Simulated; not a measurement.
ScF3: single-point calculation

ScF3 (16 atoms in the cell), computed with DFT PBE, scalar-relativistic, plane waves, PAW, no spin polarisation.

The structure was made by a generator, so it may or may not be a known phase. Figures and captions count atoms from 1; the log counts them from 0 in places.

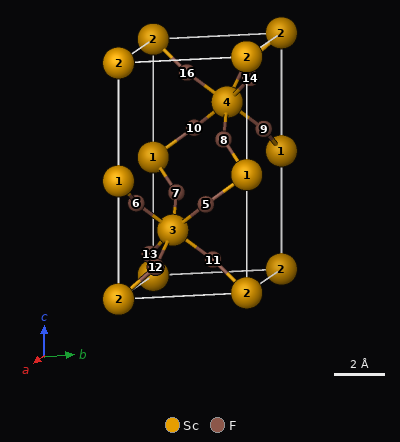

Figure 1. The input geometry (ball-and-stick view of the cell of the calculation, seen slightly off an axis; atoms are numbered from 1 in the order of the input). Near neighbours in the crystal (not all of them lie inside the picture): Sc has 6 F at 2.04 Å; F has 2 Sc at 2.04 Å.

## Input file
```yaml
crystal:
  lattice:
    - [5.3449555348, 0.0, 0.0]
    - [-2.6724777674, 4.6288672752, 0.0]
    - [0.0, 0.0, 9.6850235438]
  atoms:
    - { symbol: Sc, position: [0.0, 0.0, 0.5] }
    - { symbol: Sc, position: [0.0, 0.0, 0.0] }
    - { symbol: Sc, position: [0.6666666667, 0.3333333333, 0.25] }
    - { symbol: Sc, position: [0.3333333333, 0.6666666667, 0.75] }
    - { symbol: F, position: [0.9352257976, 0.6630131093, 0.3773217544] }
    - { symbol: F, position: [0.7277873117, 0.0647742024, 0.3773217544] }
    - { symbol: F, position: [0.3369868907, 0.2722126883, 0.3773217544] }
    - { symbol: F, position: [0.6630131093, 0.7277873117, 0.6226782456] }
    - { symbol: F, position: [0.2722126883, 0.9352257976, 0.6226782456] }
    - { symbol: F, position: [0.0647742024, 0.3369868907, 0.6226782456] }
    - { symbol: F, position: [0.7277873117, 0.6630131093, 0.1226782456] }
    - { symbol: F, position: [0.9352257976, 0.2722126883, 0.1226782456] }
    - { symbol: F, position: [0.3369868907, 0.0647742024, 0.1226782456] }
    - { symbol: F, position: [0.6630131093, 0.9352257976, 0.8773217544] }
    - { symbol: F, position: [0.0647742024, 0.7277873117, 0.8773217544] }
    - { symbol: F, position: [0.2722126883, 0.3369868907, 0.8773217544] }
basis:
  ecutwfc: 420
kpoints:
  mp_grid: { grid: [6, 6, 4] }
  band_path: { path: [VBM, CBM], npoints: 2 }
hamiltonian:
  xc: pbe
scf:
  occupations: { method: gaussian, width: 0.02 }
output:
  forces: false
  stress: false
  eigenvalues: true
checkpoint:
  read: start.run
  write: ck
  compress: false
  write_wavefunctions: false
  write_every: 100000
```

Machine: 4 threads of Arm Neoverse V1, 24 GiB of memory available, shared host.

Run as:
```bash
dft run input.yaml --threads 4 --pin off --max-ram 8192MiB --backend cpu --events-out ev --progress --plain --runs-dir out
```

## Log
```
Warning: checkpoint.read: basis.xc_grid differs: saved 2, current 1 (points along each axis for each point of the dense box; where the key is left out runs that use forces, runs that use the stress, dielectric runs by a finite field, finite-displacement phonons, runs of phonons.displacement_patterns under a GGA or a meta-GGA, phonons by method: dfpt, dielectric runs by the response, runs on support functions, runs on PAW files under a meta-GGA or a hybrid on one, runs at kind: all_electron or under a hybrid on a GGA, runs under a text's formulas of a gradient, and runs on PAW files that evaluate rPW86 or Becke's exchange or LYP's correlation can take a finer level, which can go by the root key accuracy; a number is taken as typed: the saved number, typed, holds this deck to the state's level, where the deck is accepted there); the SCF iterates at this deck's level from the saved density; a trajectory continued from that state goes on on another energy surface; basis.xc_grid: 2, typed and accepted, keeps it on the saved one
Engine: dft, aarch64-unknown-linux-gnu
Pseudopotentials: kind: paw
Pseudopotential: Sc, paw, valence charge 11, recommended cutoff 420 eV (normal), Sc.paw
Pseudopotential: F, paw, valence charge 7, recommended cutoff 420 eV (normal), F.paw
Functional definition: PBE
  parameter kappa = 0.804
  parameter beta = 0.06672455060314922
  exchange = pbe_x(kappa = kappa, mu = beta*pi^2/3)
  correlation = pbe_c(beta = beta)
Crystal: 16 atoms, lattice volume = 239.618 Å³
Basis set: ecut = 420 eV, 4647 PW (Γ)
Bands: 80, of which v1, the nominal top of the filled ones, is band 64 counted from 1 (63 counted from 0)
Symmetry: 12 space group operations
Space group: P-31c (ITA 163), of the structure as read, at distance tolerance 6.2e-5 Å
k-points: 24 of 144
Non-local potential: Sc, projectors of the file, l = 0: 3, l = 1: 2, l = 2: 3, l = 3: 1
Non-local potential: F, projectors of the file, l = 0: 2, l = 1: 2, l = 2: 1
PAW form: soft (Blöchl's): semilocal exchange-correlation on the pseudo side does not see the compensation charge
PAW one-centre angular grid: Sc, 590 points (default); XC on 64 Gauss nodes
PAW one-centre angular grid: F, 110 points (default); XC on 64 Gauss nodes
Initial density: read from a saved state, or passed on in memory by an earlier SCF of this step, an earlier step, the calling program or the single point that the run made first
Initial wavefunctions: pseudopotential atomic-orbital guess
Functional: x = pbe(κ = 0.804, μ = 0.2195149727645171), c = pbe(β = 0.06672455060314922)
iter 1 solved again at ethr=3.59e-8 eV; its pass at ethr=3.10e-3 eV (dr2=4.60e-5 eV) is discarded
SCF iter   1: F=—  HF=-18273.396896 eV  |F-HF|=—  |Δ(HF+E_count)|=         —  Δρ=3.33e-6  dr2=2.37e-8  ethr=3.59e-8  ⟨swp⟩=3.5  Hψ=11802  notcnv=0
preconditioner: auto → Resta (q_TF=auto, 2.458 Å⁻¹)  ε∞=3.4  [insulator: Δε(μ)=6.321 eV  Ē_g=16.880 eV  σ=0.020 eV  W_gap=1.00  n_scr=66 (ndim 8)  ℏωp=26.3 eV  f_vac=0.234  D(μ)=0.00/eV (n_scr^D=0)  ε∞_Penn≈3.4]
SCF iter   2: F=-18273.396896 eV  HF=-18273.396896 eV  |F-HF|=2.05e-8  |Δ(HF+E_count)|=   1.17e-8  Δρ=1.89e-6  dr2=1.11e-8  ethr=1.85e-11  ⟨swp⟩=5.0  Hψ=5051  notcnv=0
SCF 1 converged in 2 iterations: F = -18273.396896 eV  dr2 = 1.11e-8
  greatest PAW one-centre occupation: 0.998 electrons in one spin orbital (limit 2), on the Sc atom at site 1 (counted from 0), in its partial waves of l = 0
NSCF: frozen V_eff on 34 k-points
NSCF: frozen V_eff on 34 k-points
NSCF: frozen V_eff on 34 k-points
NSCF: frozen V_eff on 34 k-points
NSCF: frozen V_eff on 19 k-points
NSCF: frozen V_eff on 4 k-points
NSCF: frozen V_eff on 3 k-points
NSCF: frozen V_eff on 3 k-points
NSCF: frozen V_eff on 3 k-points
SCF converged after 2 iterations
Free energy (F): -18273.396896 eV
Harris-Foulkes:  -18273.396896 eV  (|F-HF|=2.05e-8)
Internal energy: -18273.396896 eV  (E = F + TS)
E sigma→0 (E₀):  -18273.396896 eV
Fermi energy:    3.639440 eV
--- Per-component energies (eV) ---
  E_band       = -1463.109432
  E_kinetic    = 3523.471956
  E_local      = -12397.483538  (includes V_loc(G=0)·N_el)
  E_nonlocal   = 1186.796712
  E_hartree    = 4608.846211
  E_xc         = -1379.954118
  E_vxc        = -1750.070601  (∫ρ·V_xc dr)
  E_paw        = -6220.087698  (= ΣΔE_a)
  E_vpaw       = -1243.537252  (= ΣTr[D̂ρ^β])
  E_aug_tail   = 0.025088  (compensation charges beyond the density's cutoff)
  E_ewald      = -7595.011508
  E_smearing   = -0.000000  (= −TS)
  E_closure    = 0.000000  (closes the sum)
  Σ components = -18273.396896   (vs F -18273.396896, Δ=0.00e0)
--- Band table (eV; the first three rows and the last of 24) ---
  k-point 0: bands = ["-45.6869", "-45.6845", "-45.6653", "-45.6630", "-24.6624", "-24.6411", "-24.6411", "-24.4967", "-24.4918", "-24.4918", "-24.4811", "-24.4718", "-24.4718", "-24.3076", "-24.3076", "-24.2833", "-19.4897", "-19.1686", "-19.1686", "-19.0087", "-18.9740", "-18.8742", "-18.8742", "-18.8217", "-18.8217", "-18.5366", "-18.5366", "-18.5087", "-2.2679", "-2.2258", "-2.2258", "-1.8427", "-1.6800", "-1.6800", "-1.6724", "-1.6659", "-1.6659", "-1.5776", "-1.5705", "-1.5705", "-1.1725", "-1.1725", "-1.0959", "-1.0007", "-0.9177", "-0.9177", "-0.8394", "-0.8394", "-0.8387", "-0.1776", "-0.0947", "-0.0894", "-0.0894", "-0.0434", "0.1722", "0.1722", "0.1785", "0.1785", "0.1917", "0.3376", "0.3881", "0.3881", "0.4787", "0.4787", "6.8002", "6.8002", "6.8214", "7.3374", "7.3374", "7.4329", "7.4563", "7.4563", "7.4639", "7.9103", "7.9103", "7.9803", "8.3417", "8.3417", "8.6038", "9.2799"]
  k-point 1: bands = ["-45.6866", "-45.6849", "-45.6649", "-45.6633", "-24.6501", "-24.6295", "-24.6295", "-24.5589", "-24.5450", "-24.5450", "-24.4164", "-24.4164", "-24.4143", "-24.3214", "-24.3214", "-24.3004", "-19.4509", "-19.1801", "-19.1440", "-19.1440", "-18.9717", "-18.9717", "-18.8048", "-18.7255", "-18.7255", "-18.5599", "-18.5599", "-18.5451", "-2.2136", "-2.1835", "-2.1835", "-1.8822", "-1.8822", "-1.8567", "-1.7911", "-1.5316", "-1.5316", "-1.4605", "-1.4605", "-1.4559", "-1.2901", "-1.2166", "-1.2166", "-1.1446", "-1.1446", "-1.0497", "-0.5845", "-0.5845", "-0.5547", "-0.1549", "-0.1479", "-0.1479", "-0.1421", "-0.0106", "0.1554", "0.1554", "0.1768", "0.1890", "0.1890", "0.2543", "0.3964", "0.3964", "0.4645", "0.4645", "6.8523", "6.8523", "6.8745", "7.1840", "7.1840", "7.2212", "7.5986", "7.5986", "7.6647", "7.8821", "7.8821", "7.9458", "8.4050", "8.4050", "8.7530", "8.9386"]
  k-point 2: bands = ["-45.6858", "-45.6858", "-45.6640", "-45.6640", "-24.6144", "-24.6144", "-24.5960", "-24.5960", "-24.5960", "-24.5960", "-24.3602", "-24.3602", "-24.3602", "-24.3602", "-24.3475", "-24.3475", "-19.3415", "-19.3415", "-19.0743", "-19.0743", "-19.0743", "-19.0743", "-18.6489", "-18.6489", "-18.6263", "-18.6263", "-18.6263", "-18.6263", "-2.0640", "-2.0640", "-2.0628", "-2.0628", "-2.0628", "-2.0628", "-1.6378", "-1.6378", "-1.3924", "-1.3924", "-1.3924", "-1.3924", "-1.2924", "-1.2924", "-1.2924", "-1.2924", "-1.1788", "-1.1788", "-0.3245", "-0.3245", "-0.3245", "-0.3245", "-0.2565", "-0.2565", "-0.0651", "-0.0651", "0.1555", "0.1555", "0.1689", "0.1689", "0.1689", "0.1689", "0.4288", "0.4288", "0.4288", "0.4288", "6.9935", "6.9935", "6.9935", "6.9935", "7.0185", "7.0185", "7.7697", "7.7697", "7.7697", "7.7697", "7.8379", "7.8379", "8.6094", "8.6094", "8.6094", "8.6094"]
  k-point 23: bands = ["-45.6845", "-45.6845", "-45.6653", "-45.6652", "-24.6590", "-24.6537", "-24.6537", "-24.5304", "-24.5304", "-24.5084", "-24.4602", "-24.4380", "-24.4380", "-24.2988", "-24.2988", "-24.2955", "-19.2556", "-19.2434", "-19.2434", "-19.0088", "-18.9236", "-18.9236", "-18.8303", "-18.8303", "-18.8164", "-18.5748", "-18.5576", "-18.5576", "-2.3180", "-2.2967", "-2.2967", "-1.7494", "-1.7481", "-1.7481", "-1.5567", "-1.5567", "-1.4960", "-1.3879", "-1.3879", "-1.2803", "-1.2572", "-1.1301", "-1.1301", "-0.8239", "-0.8053", "-0.8053", "-0.6942", "-0.6942", "-0.3635", "-0.3635", "-0.3380", "-0.2343", "-0.1499", "-0.1499", "-0.1319", "-0.1319", "-0.1063", "-0.0895", "0.1076", "0.2498", "0.3071", "0.3071", "0.3822", "0.3822", "7.0782", "7.0782", "7.0794", "7.2373", "7.2910", "7.2910", "7.4715", "7.4715", "7.6145", "7.7135", "7.7149", "7.7149", "8.4915", "8.4915", "9.0418", "9.3122"]
```

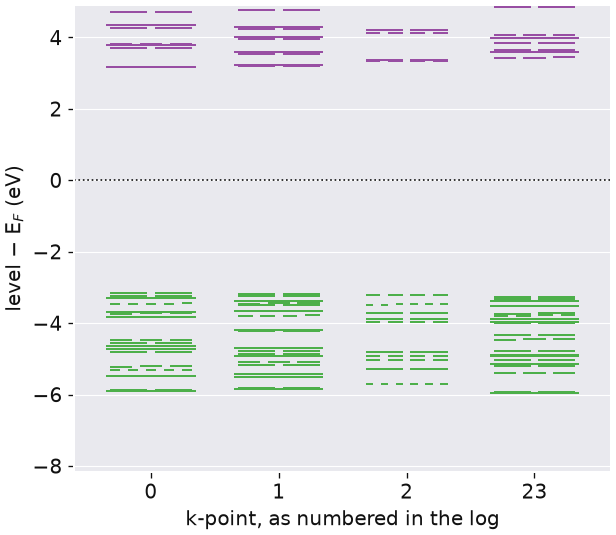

Figure 2. Kohn–Sham levels near the Fermi level (dotted) at the few k-points that the log prints; levels within 0.02 eV of each other stand side by side. Among these points the highest filled and lowest empty levels are 6.32 eV apart, which is the gap on the mesh.

## Key numbers

| quantity | value |
| --- | --- |
| outcome | converged |
| space group (tolerance 0.01 Å) | P-31c (163) |
| electrons treated | 128 |
| free energy | −18273.3969 eV |
| Fermi energy | 3.639 eV |
| gap on the k-point mesh | 6.32 eV |
| gap on the band path | 6.32 eV |
| wall time | 25 s (CPU time 99 s) |
| peak memory | 0.88 GiB |
